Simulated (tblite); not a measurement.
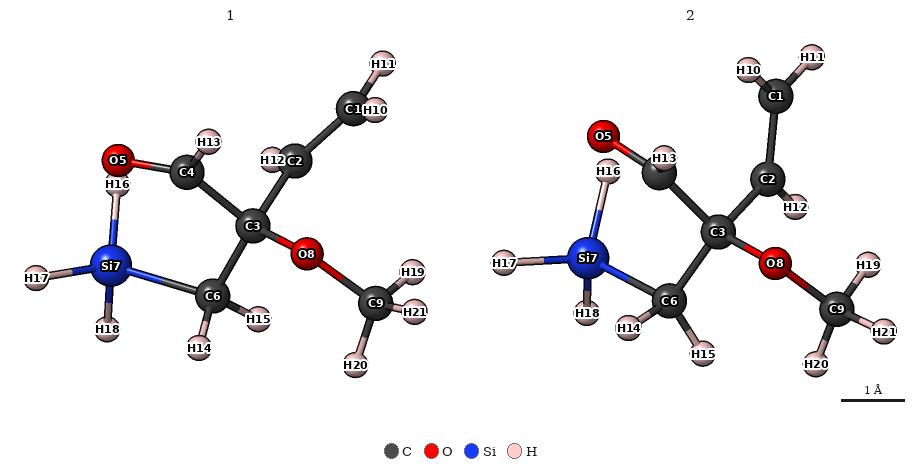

Two geometries of C6H12O2Si, drawn at one scale. One is the start of a relaxation, the other its converged end. Style: ball-and-stick. Shown at a tilt.

Theory: GFN2-xTB geometry optimisation, gas phase in tblite. 

> Which of the two is the end point?

Structure 1 is the relaxed one. The largest move after the best rigid fit is that of H10, 1.54 Å. Largest moves by element: H 1.54 Å, C 0.64 Å, O 0.56 Å, Si 0.30 Å. Near-neighbour distances that change, for instance: O5–Si7 2.703 → 2.549 Å, C4–O5 1.247 → 1.200 Å, C3–C6 1.479 → 1.521 Å, C6–H14 1.131 → 1.091 Å. Among the angles between lasting bonds that change: C3–C6–H15 118.7° → 108.9°, C3–C4–H13 123.0° → 113.8°, C6–Si7–H18 108.6° → 101.7°. Among other motions, groups turn about C2–C3 by about 60°, C6–Si7 by about 25°, C3–C4 by about 25°. Over 157 geometry steps the energy falls by 1.039 eV. Cost: 2.4 s on 1 thread of Arm Neoverse N1, with other jobs on the host.
